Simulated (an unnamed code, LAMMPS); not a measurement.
# A frame of liquid Rb(Br,F) from 1200 K (104 atoms): geometry optimisation, part 2 of 3

Aim: bring a frame of liquid Rb(Br,F) from 1200 K (104 atoms) to a nearby minimum of the energy and see what moves.

unnamed code; Kohn-Sham DFT, PBE, PAW (set soft_2), plane waves.

The cell: 52 Rb, 22 Br and 30 F. The network of bonds at the start is that of the classical potential that made the cell. The ion parameters were fitted for water, not for melts. Only the Γ point is sampled, in a cell whose shortest periodic width is 16 Å.

So far. Step 3 (Single point at the start): The r.m.s. force component of 0.32 eV/Å and the pressure of -0.43 GPa set the starting point.

### 4. Cell and atoms relaxed

The cell is relaxed with the atoms, since the starting lattice needn't suit this functional.

input.yaml

```yaml
crystal:
  lattice:
    - [16.2888, 0.0, 0.0]
    - [0.0, 16.2888, 0.0]
    - [0.0, 0.0, 16.2888]
  atoms:
    [... the 104 atom lines of step 3 ...]
kpoints:
  mp_grid: { grid: [1, 1, 1] }
hamiltonian:
  xc: pbe
scf:
  occupations: { method: fixed }
output:
  forces: true
relax:
  f_tol: 0.05
  max_steps: 73
  cell: {}
```

On the command line:

```bash
dft run input.yaml --threads 4 --pin off --max-ram 8192MiB --backend cpu --events-out ev --progress --plain --runs-dir out
```

Numbers of over 12 decimals in the logs are rounded to 6 here.

Output:

```text
[...]
Crystal: 104 atoms, lattice volume = 4321.826 Å³
Basis set: ecut = 420 eV, 84439 PW (Γ), exchange–correlation on 240×240×240 points (8 copies of the dense FFT grid, shifted against one another)
Bands: 520, of which v1, the nominal top of the filled ones, is band 416 counted from 1 (415 counted from 0)
Symmetry: 1 space group operations
[...]
k-points: 1
[...]
SCF iter   1: F=—  HF=-255513.853601 eV  |F-HF|=—  |Δ(HF+E_count)|=         —  Δρ=1.17e-3  dr2=1.92e-1  ethr=1.77e-3  ⟨swp⟩=6.0  Hψ=1707  notcnv=0  defer=99
[...]
SCF iter  10: F=-255513.813994 eV  HF=-255513.813994 eV  |F-HF|=2.76e-9  |Δ(HF+E_count)|=   8.63e-8  Δρ=4.52e-7  dr2=1.25e-8  ethr=1.20e-11  ⟨swp⟩=3.0  Hψ=1865  notcnv=0
SCF 1 converged in 10 iterations: F = -255513.813994 eV  dr2 = 1.25e-8
[...]
relax step   1: F+E_penalty+E_count = -255513.81399390 eV  Δ(F+E_penalty+E_count) = +0.000e0 eV  max|allowed force component| = 1.126e0 eV/Å  Δτ_max = 0.0000 Å  P = -0.431 GPa  Ω = 4321.826 Å³  (10 SCF iters, dr2 threshold 1.00e-7 eV, accepted)
[... from here on, the SCF cycles and remarks between the steps are left out ...]
relax step   2: F+E_penalty+E_count = -255518.16103136 eV  Δ(F+E_penalty+E_count) = -4.347e0 eV  max|allowed force component| = 5.735e-1 eV/Å  Δτ_max = 0.1947 Å  P = -0.352 GPa  Ω = 4206.235 Å³  energy of the carried Pulay correction = +6.294e-2 eV  (8 SCF iters, dr2 threshold 1.04e-5 eV, accepted)
relax step   3: F+E_penalty+E_count = -255520.77682597 eV  Δ(F+E_penalty+E_count) = -2.616e0 eV  max|allowed force component| = 4.411e-1 eV/Å  Δτ_max = 0.1950 Å  P = -0.109 GPa  Ω = 4081.054 Å³  energy of the carried Pulay correction = +1.331e-1 eV  (8 SCF iters, dr2 threshold 1.04e-5 eV, accepted)
relax step   4: F+E_penalty+E_count = -255522.18768808 eV  Δ(F+E_penalty+E_count) = -1.411e0 eV  max|allowed force component| = 3.921e-1 eV/Å  Δτ_max = 0.1931 Å  P = -0.020 GPa  Ω = 4019.699 Å³  energy of the carried Pulay correction = +1.682e-1 eV  (7 SCF iters, dr2 threshold 1.04e-5 eV, accepted)
relax step   5: F+E_penalty+E_count = -255523.04109885 eV  Δ(F+E_penalty+E_count) = -8.534e-1 eV  max|allowed force component| = 3.445e-1 eV/Å  Δτ_max = 0.1915 Å  P = -0.011 GPa  Ω = 3991.568 Å³  energy of the carried Pulay correction = +1.845e-1 eV  (7 SCF iters, dr2 threshold 9.61e-6 eV, accepted)
relax step   6: F+E_penalty+E_count = -255523.75760993 eV  Δ(F+E_penalty+E_count) = -7.165e-1 eV  max|allowed force component| = 2.623e-1 eV/Å  Δτ_max = 0.2000 Å  P = +0.002 GPa  Ω = 3959.480 Å³  energy of the carried Pulay correction = +2.032e-1 eV  (8 SCF iters, dr2 threshold 7.42e-6 eV, accepted)
relax step   7: F+E_penalty+E_count = -255524.41514196 eV  Δ(F+E_penalty+E_count) = -6.575e-1 eV  max|allowed force component| = 1.451e-1 eV/Å  Δτ_max = 0.1986 Å  P = -0.006 GPa  Ω = 3933.664 Å³  energy of the carried Pulay correction = +2.184e-1 eV  (8 SCF iters, dr2 threshold 4.30e-6 eV, accepted)
relax step   8: F+E_penalty+E_count = -255524.87365344 eV  Δ(F+E_penalty+E_count) = -4.585e-1 eV  max|allowed force component| = 1.641e-1 eV/Å  Δτ_max = 0.2000 Å  P = +0.006 GPa  Ω = 3912.738 Å³  energy of the carried Pulay correction = +2.307e-1 eV  (8 SCF iters, dr2 threshold 1.32e-6 eV, accepted)
relax step   9: F+E_penalty+E_count = -255525.23680345 eV  Δ(F+E_penalty+E_count) = -3.632e-1 eV  max|allowed force component| = 1.538e-1 eV/Å  Δτ_max = 0.1970 Å  P = +0.004 GPa  Ω = 3901.085 Å³  energy of the carried Pulay correction = +2.376e-1 eV  (8 SCF iters, dr2 threshold 1.68e-6 eV, accepted)
relax step  10: F+E_penalty+E_count = -255525.54938481 eV  Δ(F+E_penalty+E_count) = -3.126e-1 eV  max|allowed force component| = 1.451e-1 eV/Å  Δτ_max = 0.1956 Å  P = +0.019 GPa  Ω = 3891.873 Å³  energy of the carried Pulay correction = +2.431e-1 eV  (8 SCF iters, dr2 threshold 1.48e-6 eV, accepted)
relax step  11: F+E_penalty+E_count = -255525.83062482 eV  Δ(F+E_penalty+E_count) = -2.812e-1 eV  max|allowed force component| = 1.106e-1 eV/Å  Δτ_max = 0.2000 Å  P = +0.021 GPa  Ω = 3886.875 Å³  energy of the carried Pulay correction = +2.461e-1 eV  (8 SCF iters, dr2 threshold 1.32e-6 eV, accepted)
relax step  12: F+E_penalty+E_count = -255526.07568153 eV  Δ(F+E_penalty+E_count) = -2.451e-1 eV  max|allowed force component| = 6.848e-2 eV/Å  Δτ_max = 0.1947 Å  P = +0.015 GPa  Ω = 3886.767 Å³  energy of the carried Pulay correction = +2.461e-1 eV  (8 SCF iters, dr2 threshold 7.65e-7 eV, accepted)
relax step  13: F+E_penalty+E_count = -255526.28876342 eV  Δ(F+E_penalty+E_count) = -2.131e-1 eV  max|allowed force component| = 2.128e-1 eV/Å  Δτ_max = 0.1969 Å  P = +0.007 GPa  Ω = 3887.491 Å³  energy of the carried Pulay correction = +2.457e-1 eV  (9 SCF iters, dr2 threshold 2.93e-7 eV, accepted)
relax step  14: F+E_penalty+E_count = -255526.49252032 eV  Δ(F+E_penalty+E_count) = -2.038e-1 eV  max|allowed force component| = 1.667e-1 eV/Å  Δτ_max = 0.1944 Å  P = -0.003 GPa  Ω = 3889.161 Å³  energy of the carried Pulay correction = +2.447e-1 eV  (8 SCF iters, dr2 threshold 2.83e-6 eV, accepted)
[...]
relax step  26: F+E_penalty+E_count = -255527.43152445 eV  Δ(F+E_penalty+E_count) = -4.624e-2 eV  max|allowed force component| = 1.073e-1 eV/Å  Δτ_max = 0.1949 Å  P = -0.006 GPa  Ω = 3819.546 Å³  energy of the carried Pulay correction = +2.865e-1 eV  (8 SCF iters, dr2 threshold 6.05e-7 eV, accepted)
[...]
relax step  30: F+E_penalty+E_count = -255527.58433093 eV  Δ(F+E_penalty+E_count) = -3.028e-2 eV  max|allowed force component| = 6.149e-2 eV/Å  Δτ_max = 0.1924 Å  P = +0.013 GPa  Ω = 3819.486 Å³  energy of the carried Pulay correction = +2.866e-1 eV  (11 SCF iters, accepted)
relax step  31: F+E_penalty+E_count = -255527.61655622 eV  Δ(F+E_penalty+E_count) = -3.223e-2 eV  max|allowed force component| = 6.781e-2 eV/Å  Δτ_max = 0.1940 Å  P = +0.003 GPa  Ω = 3826.009 Å³  energy of the carried Pulay correction = +2.826e-1 eV  (8 SCF iters, dr2 threshold 2.36e-7 eV, accepted)
relax step  32: F+E_penalty+E_count = -255527.64241306 eV  Δ(F+E_penalty+E_count) = -2.586e-2 eV  max|allowed force component| = 6.636e-2 eV/Å  Δτ_max = 0.1947 Å  P = +0.005 GPa  Ω = 3829.967 Å³  energy of the carried Pulay correction = +2.802e-1 eV  (8 SCF iters, dr2 threshold 2.87e-7 eV, accepted)
relax step  33: F+E_penalty+E_count = -255527.66738055 eV  Δ(F+E_penalty+E_count) = -2.497e-2 eV  max|allowed force component| = 1.102e-1 eV/Å  Δτ_max = 0.1901 Å  P = -0.004 GPa  Ω = 3833.556 Å³  energy of the carried Pulay correction = +2.781e-1 eV  (8 SCF iters, dr2 threshold 2.75e-7 eV, accepted)
relax step  34: F+E_penalty+E_count = -255527.68970332 eV  Δ(F+E_penalty+E_count) = -2.232e-2 eV  max|allowed force component| = 5.599e-2 eV/Å  Δτ_max = 0.1210 Å  P = -0.012 GPa  Ω = 3835.396 Å³  energy of the carried Pulay correction = +2.769e-1 eV  (8 SCF iters, dr2 threshold 7.59e-7 eV, accepted)
relax step  35: F+E_penalty+E_count = -255527.70974078 eV  Δ(F+E_penalty+E_count) = -2.004e-2 eV  max|allowed force component| = 5.624e-2 eV/Å  Δτ_max = 0.1207 Å  P = -0.008 GPa  Ω = 3833.717 Å³  energy of the carried Pulay correction = +2.780e-1 eV  (8 SCF iters, dr2 threshold 1.96e-7 eV, accepted)
relax step  36: F+E_penalty+E_count = -255527.73525280 eV  Δ(F+E_penalty+E_count) = -2.551e-2 eV  max|allowed force component| = 4.797e-2 eV/Å  Δτ_max = 0.1333 Å  P = +0.004 GPa  Ω = 3828.341 Å³  energy of the carried Pulay correction = +2.812e-1 eV  (8 SCF iters, dr2 threshold 1.98e-7 eV, accepted)
relax step  37: F+E_penalty+E_count = -255527.75331656 eV  Δ(F+E_penalty+E_count) = -1.806e-2 eV  max|allowed force component| = 3.258e-2 eV/Å  Δτ_max = 0.1001 Å  P = +0.007 GPa  Ω = 3825.977 Å³  energy of the carried Pulay correction = +2.826e-1 eV  (11 SCF iters, accepted)
relax step  38: F+E_penalty+E_count = -255527.64944767 eV  Δ(F+E_penalty+E_count) = +1.039e-1 eV  max|allowed force component| = 3.264e-2 eV/Å  Δτ_max = 0.0000 Å  P = -0.061 GPa  Ω = 3825.977 Å³  stress off target by 8.88e-2 GPa  SCF on the basis re-selected at this cell (its energy is not comparable with the rows above)  (7 SCF iters)
relax step  39: F+E_penalty+E_count = -255527.67834088 eV  Δ(F+E_penalty+E_count) = -2.889e-2 eV  max|allowed force component| = 5.552e-2 eV/Å  Δτ_max = 0.1590 Å  P = -0.005 GPa  Ω = 3810.136 Å³  energy of the carried Pulay correction = +9.471e-3 eV  (10 SCF iters, dr2 threshold 1.97e-8 eV, accepted)
relax step  40: F+E_penalty+E_count = -255527.69992864 eV  Δ(F+E_penalty+E_count) = -2.159e-2 eV  max|allowed force component| = 4.058e-2 eV/Å  Δτ_max = 0.0595 Å  P = +0.021 GPa  Ω = 3801.807 Å³  energy of the carried Pulay correction = +1.439e-2 eV  (8 SCF iters, dr2 threshold 1.93e-7 eV, accepted)
relax step  41: F+E_penalty+E_count = -255527.68612928 eV  Δ(F+E_penalty+E_count) = +1.380e-2 eV  max|allowed force component| = 4.056e-2 eV/Å  Δτ_max = 0.0000 Å  P = +0.016 GPa  Ω = 3801.807 Å³  stress off target by 3.19e-2 GPa  SCF on the basis re-selected at this cell (its energy is not comparable with the rows above)  (5 SCF iters)
[...]
SCF converged after 5 iterations
Free energy (F): -255527.686129 eV
[...]
Internal energy: -255527.686129 eV  (E = F + TS)
E sigma→0 (E₀):  -255527.686129 eV
Fermi energy:    0.868606 eV
[...]
--- Forces (eV/Å), atoms counted from 1 ---
  atom   1  Rb    -0.00684995    -0.00685898     0.00335490
  atom   2  Rb     0.00033999    -0.00433438     0.00455460
  atom   3  Rb    -0.00351838    -0.00162709     0.00002491
  atom   4  Rb     0.01083781     0.01111414     0.02915779
  atom   5  Rb    -0.01723976     0.00276073     0.01154797
  atom   6  Rb    -0.00547218     0.00588265    -0.01468018
  atom   7  Rb     0.00736331     0.03506680    -0.00168878
  atom   8  Rb     0.00061000    -0.00335172     0.00183445
  atom   9  Rb     0.00343872     0.00486362     0.00924084
  atom  10  Rb    -0.01474993    -0.00941536     0.00765887
  atom  11  Rb    -0.00207983     0.01297151     0.00245344
  atom  12  Rb    -0.01385630    -0.00147858    -0.00144492
  atom  13  Rb     0.00462001    -0.02097377    -0.00340887
  atom  14  Rb     0.02755318     0.01222214     0.00139419
[...]
atom 103  F      0.00884209    -0.00274986     0.00235944
  atom 104  F      0.00384441    -0.02203921     0.02235523
  max |Σ_I F_I| component: 2.14e-5 eV/Å
--- Stress (GPa, compression-positive) ---
        0.025772       0.004159       0.012823
        0.004159       0.019387      -0.003280
        0.012823      -0.003280       0.002049
  P = ⅓ Tr σ = 0.0157 GPa (0.157 kbar)
--- Relaxed structure (39 steps of the walk, 39 accepted, 2 SCFs on fresh bases) ---
  F+E_penalty+E_count = -255527.68612928 eV   max|allowed force component| = 4.056e-2 eV/Å   (the final SCF, on the basis selected at the relaxed cell)
  cell:  # Å, volume = 3801.8067 Å³
    - [15.912437, 0.497834, 0.110549]
    - [0.497834, 16.044685, 0.152166]
    - [0.110549, 0.152166, 14.907558]
  atoms:
    - { symbol: Rb, position: [0.00419024, 0.222195, 0.383309] }
    - { symbol: Rb, position: [0.930572, 0.404720, 0.977222] }
    - { symbol: Rb, position: [0.418417, 0.703995, 0.549675] }
    - { symbol: Rb, position: [0.739823, 0.269630, 0.245335] }
[...]
- { symbol: F, position: [0.037433, 0.769710, 0.332219] }
```

Wall time 32 min (4 threads of Arm Neoverse V2, shared host); peak memory 5.5 GiB; 2.1 h of CPU time.

Step by step (22 of 41):

```
step  energy less that of the first step (eV)  largest force component (eV/Å)  pressure (GPa)  volume (Å³)
   1                                   0.0000                          1.1261           -0.43      4321.83
   3                                  -6.9628                          0.4411           -0.11      4081.05
   5                                  -9.2271                          0.3445           -0.01      3991.57
   7                                 -10.6011                          0.1451           -0.01      3933.66
   9                                 -11.4228                          0.1538            0.00      3901.08
  11                                 -12.0166                          0.1106            0.02      3886.87
  12                                 -12.2617                          0.0685            0.02      3886.77
  14                                 -12.6785                          0.1667            0.00      3889.16
  16                                 -12.9735                          0.1282           -0.02      3876.46
  18                                 -13.1904                          0.1359           -0.01      3849.18
  20                                 -13.3295                          0.0937            0.00      3824.04
  22                                 -13.4518                          0.0403            0.01      3817.26
  24                                 -13.5263                          0.0774            0.00      3819.77
  26                                 -13.6175                          0.1073           -0.01      3819.55
  28                                 -13.6976                          0.0547            0.00      3817.81
  30                                 -13.7703                          0.0615            0.01      3819.49
  31                                 -13.8026                          0.0678            0.00      3826.01
  33                                 -13.8534                          0.1102            0.00      3833.56
  35                                 -13.8957                          0.0562           -0.01      3833.72
  37                                 -13.9393                          0.0326            0.01      3825.98
  39                                 -13.8643                          0.0555           -0.01      3810.14
 41*                                 -13.8721                          0.0406            0.02      3801.81
```

Relaxation steps marked * repeat the geometry before them on a plane-wave basis chosen anew for their cell, so energy and pressure can jump there. Other such steps can lie between the rows shown.

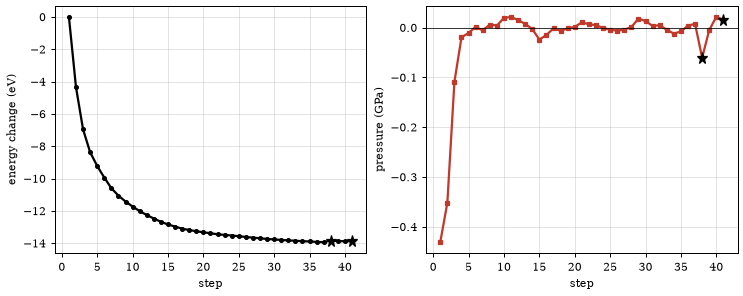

Energy and pressure along the relaxation. Stars mark steps on a basis chosen anew.

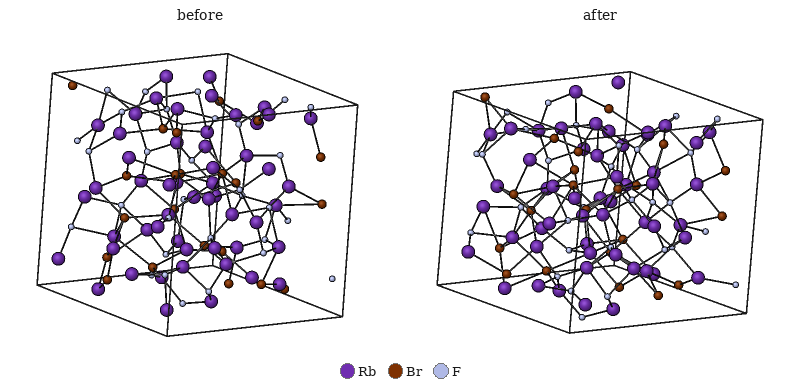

Before and after, at one scale. Bonds to atoms that aren't drawn are left out.

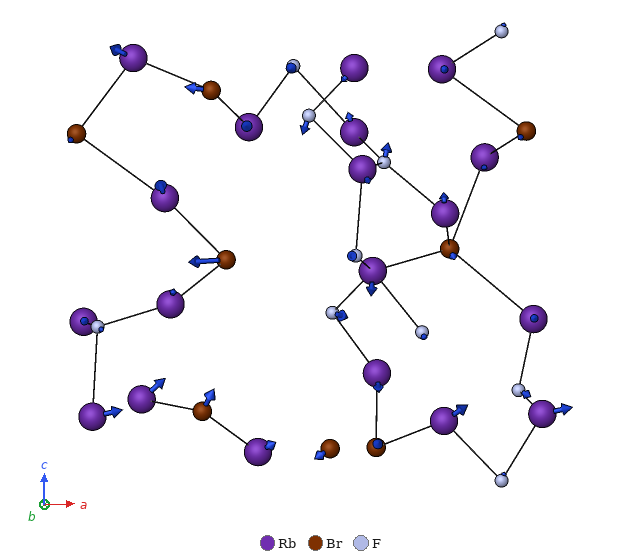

Displacements in the relaxation, scaled, measured against the changing cell; the longest in the cell stands for 2.57 Å. Drawn is a slice 6 Å thick, seen along the normal of the ac plane. Bonds to atoms that aren't drawn are left out.

| cell as run | before | after | change |
| --- | --- | --- | --- |
| a (Å) | 16.289 | 15.921 | -2.3 % |
| b (Å) | 16.289 | 16.053 | -1.4 % |
| c (Å) | 16.289 | 14.909 | -8.5 % |
| α (°) | 90.00 | 88.86 | -1.3 % |
| β (°) | 90.00 | 89.16 | -0.9 % |
| γ (°) | 90.00 | 86.43 | -4.0 % |
| volume (Å³/atom) | 41.56 | 36.56 | -12.0 % |

The atoms that moved most (Å, as changes of fractional coordinates times the final cell):

```csv
atom,dx,dy,dz,length
Br60,-2.147,1.393,-0.256,2.572
Rb8,0.832,1.630,-1.000,2.086
Rb37,-1.534,-1.312,0.140,2.024
Rb19,-1.691,-0.568,-0.732,1.928
Rb48,-1.077,1.300,0.456,1.749
Rb29,1.046,-0.005,-1.350,1.708
Rb46,0.776,1.432,0.476,1.697
Rb38,-0.184,1.468,0.749,1.658
```

The relaxation changed the energy by -133 meV/atom, and atoms moved by 1.1 Å r.m.s., 2.6 Å at most.

### 5. Local order after relaxation

Bonds before and after, by the cutoffs listed below:

```csv
pair,bonds before,bonds after,mean before (Å),mean after (Å),spread before (Å),spread after (Å)
Rb-F,112,135,2.884,2.798,0.229,0.136
Rb-Br,94,123,3.457,3.515,0.249,0.150
```

Density 2.96 g/cm³, 36.56 Å³ an atom.

Pair distribution functions g(r), in bins of 0.2 Å:

| r (Å) | total | Rb-Rb | Rb-F | Rb-Br | F-F | F-Br | Br-Br |
| --- | --- | --- | --- | --- | --- | --- | --- |
| 2.50 | 0.04 | 0.00 | 0.15 | 0.00 | 0.00 | 0.00 | 0.00 |
| 2.70 | 3.23 | 0.00 | 11.17 | 0.00 | 0.00 | 0.00 | 0.00 |
| 2.90 | 1.27 | 0.00 | 4.42 | 0.00 | 0.00 | 0.00 | 0.00 |
| 3.10 | 0.21 | 0.00 | 0.72 | 0.00 | 0.00 | 0.00 | 0.00 |
| 3.30 | 0.84 | 0.00 | 0.37 | 3.20 | 0.61 | 0.00 | 0.00 |
| 3.50 | 1.65 | 0.27 | 0.00 | 7.08 | 1.09 | 0.00 | 0.00 |
| 3.70 | 1.06 | 1.21 | 0.43 | 2.34 | 0.95 | 0.50 | 0.00 |
| 3.90 | 0.99 | 2.11 | 0.06 | 0.61 | 1.34 | 1.49 | 0.40 |
| 4.10 | 1.03 | 1.66 | 0.06 | 0.39 | 3.21 | 1.92 | 0.37 |
| 4.30 | 1.22 | 2.35 | 0.16 | 0.63 | 1.99 | 1.97 | 1.04 |
| 4.50 | 1.06 | 1.77 | 0.14 | 0.19 | 0.84 | 2.92 | 2.48 |
| 4.70 | 1.09 | 1.68 | 0.35 | 0.35 | 1.83 | 2.38 | 1.12 |
| 4.90 | 0.95 | 1.27 | 0.65 | 0.77 | 1.25 | 0.76 | 1.84 |
| 5.10 | 0.75 | 0.69 | 0.63 | 0.61 | 0.39 | 1.04 | 2.42 |
| 5.30 | 0.93 | 0.91 | 0.90 | 0.38 | 1.67 | 1.38 | 1.32 |
| 5.50 | 0.89 | 0.78 | 0.96 | 0.66 | 1.23 | 0.91 | 1.45 |
| 5.70 | 0.91 | 0.86 | 1.33 | 0.62 | 0.52 | 0.70 | 1.16 |
| 5.90 | 0.99 | 0.55 | 1.42 | 1.06 | 0.58 | 1.26 | 0.36 |
| 6.10 | 0.84 | 0.60 | 1.15 | 0.99 | 0.36 | 0.80 | 0.51 |
| 6.30 | 1.09 | 0.70 | 1.79 | 1.17 | 0.25 | 0.69 | 1.11 |
| 6.50 | 1.12 | 0.85 | 1.63 | 1.25 | 0.24 | 0.98 | 0.74 |
| 6.70 | 1.04 | 0.82 | 1.43 | 1.32 | 0.29 | 0.51 | 1.11 |
| 6.90 | 1.11 | 0.84 | 1.20 | 1.58 | 0.92 | 0.62 | 1.46 |
| 7.10 | 1.01 | 0.94 | 0.96 | 1.42 | 1.20 | 0.55 | 0.61 |
| 7.30 | 0.89 | 0.71 | 1.06 | 1.07 | 0.89 | 0.60 | 0.70 |

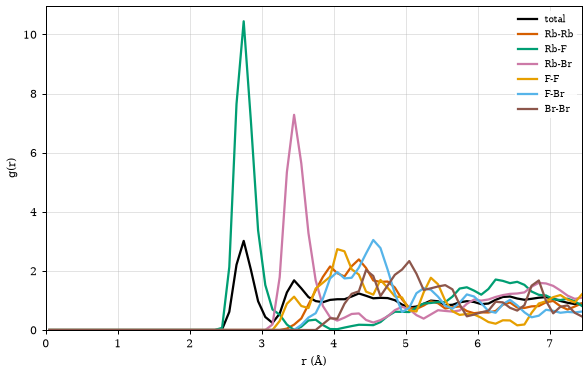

Pair distribution functions, lightly smoothed.

Bonds by pair of elements; cutoffs follow the first minimum of g(r), held within bounds set by covalent radii, and pairs that aren't listed don't count as bonded:

```
pair A-B  cutoff (Å)  bonds  mean length (Å)  spread (Å)  shortest (Å)  B about A  A about B
    Rb-F        3.48    135             2.80       0.136          2.57       2.60        4.5
   Rb-Br        4.03    123             3.52        0.15          3.24       2.37       5.59
```

How many atoms have how many bonded neighbours:

| element | mean | 3 | 4 | 5 | 6 | 7 |
| --- | --- | --- | --- | --- | --- | --- |
| Br | 5.59 | 0 | 1 | 9 | 10 | 2 |
| F | 4.5 | 1 | 13 | 16 | 0 | 0 |
| Rb | 4.96 | 0 | 15 | 24 | 13 | 0 |

Bond angles, per cent of each kind in bins of 5°:

```
angle (°)  Rb-Br-Rb  Br-Rb-F  Rb-F-Rb  F-Rb-F  Br-Rb-Br
    55–60       0.7      0.0      0.0     0.0       0.0
    60–65       3.1      0.0      0.0     0.0       0.0
    65–70       9.4      1.5      0.0     0.8       2.4
    70–75       7.6      6.0      1.2     3.8       7.1
    75–80       8.3     10.1      4.6     4.5       7.9
    80–85       9.0     10.9      6.6     5.3      10.3
    85–90       6.2     10.9     15.4    13.6      10.3
    90–95       5.2     12.7     10.4    12.9      11.9
   95–100       4.9      9.0     10.0     9.8       6.3
  100–105       4.9      5.6      8.3     6.1       6.3
  105–110       4.2      2.6      7.9     3.0       5.6
  110–115       3.8      3.8      7.5     4.5       2.4
  115–120       3.1      2.2      5.8     6.8       2.4
  120–125       2.8      3.4      2.9     2.3       2.4
  125–130       6.6      3.8      3.7     3.0       3.2
  130–135       3.8      1.5      2.9     3.0       1.6
  135–140       3.1      1.5      1.7     3.0       3.2
  140–145       2.4      0.7      1.2     5.3       3.2
  145–150       3.1      3.8      2.1     0.0       3.2
  150–155       2.4      2.6      1.2     1.5       2.4
  155–160       2.4      1.1      1.7     4.5       2.4
  160–165       1.0      2.6      0.8     3.0       0.8
  165–170       0.7      2.2      2.5     1.5       3.2
  170–175       1.0      1.1      0.8     1.5       1.6
  175–180       0.0      0.4      0.8     0.0       0.0
```

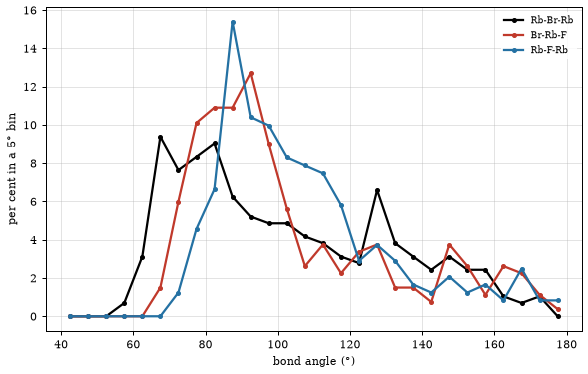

Distributions of the most common bond angles.

Bond angles (no mean is given where the spread exceeds 20°):

| angle | count | mean (°) | spread (°) |
| --- | --- | --- | --- |
| Rb-Br-Rb | 288 | - | - |
| Br-Rb-F | 267 | - | - |
| Rb-F-Rb | 241 | - | - |
| F-Rb-F | 132 | - | - |
| Br-Rb-Br | 126 | - | - |

Bond length by coordination (bonds to H left out):

```
element  coordination  atoms  mean bond length (Å)
     Br             4      1                  3.43
     Br             5      9                  3.51
     Br             6     10                  3.52
     Br             7      2                  3.54
      F             3      1                  2.66
      F             4     13                  2.71
      F             5     16                  2.86
     Rb             4     15                  2.96
     Rb             5     24                  3.14
     Rb             6     13                  3.27
```

First main peaks of g(r), for some of the pairs, lie near 2.7 Å (Rb-F) and 3.5 Å (Rb-Br). By these cutoffs 45 % of Br atoms have 6, 53 % of F atoms have 5 and 46 % of Rb atoms have 5 bonded neighbours.

(Continued in part 3 of 3.)

[Logs are printed without paths, hosts, clocks, repeated set-up lines and the standing remarks that a program may print on its own settings, such as how far it seeks lower states.]

[Hosts, paths, dates, database ids (printed as entryN), source tags and the programs' standing remarks are cut or masked in the printed files.]
